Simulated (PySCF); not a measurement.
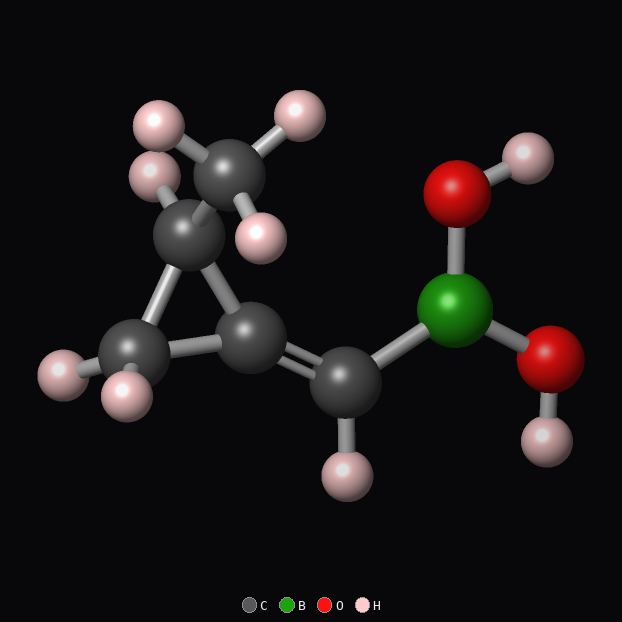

The computed structure is the end point of a GFN2-xTB optimisation. No frequency run is at hand to confirm it as a minimum. Method: B3LYP/def2-SVPD, gas phase (PySCF 2.14.0). Excitations: vertical, linear response.

### Give the HOMO energy (Kohn–Sham orbital) at this level.

−7.27 eV.

### Estimate the mean static polarisability.

83.1 bohr³.

### Estimate the LUMO energy (Kohn–Sham orbital).

−0.78 eV.

### Estimate the lowest vertical singlet excitation.

5.47 eV.

The geometry is semi-empirical. Around B such bond lengths and angles can be off by a tenth of an ångström or more and by several degrees, and values that hang on the shape move with them.

Time and hardware: the TDDFT B3LYP/def2-SVPD run behind this (17 atoms in its input) took 1.9 min on one thread of Intel Xeon at 2.5 GHz, with a peak memory of 0.96 GiB. The host was shared, so the time is rough.
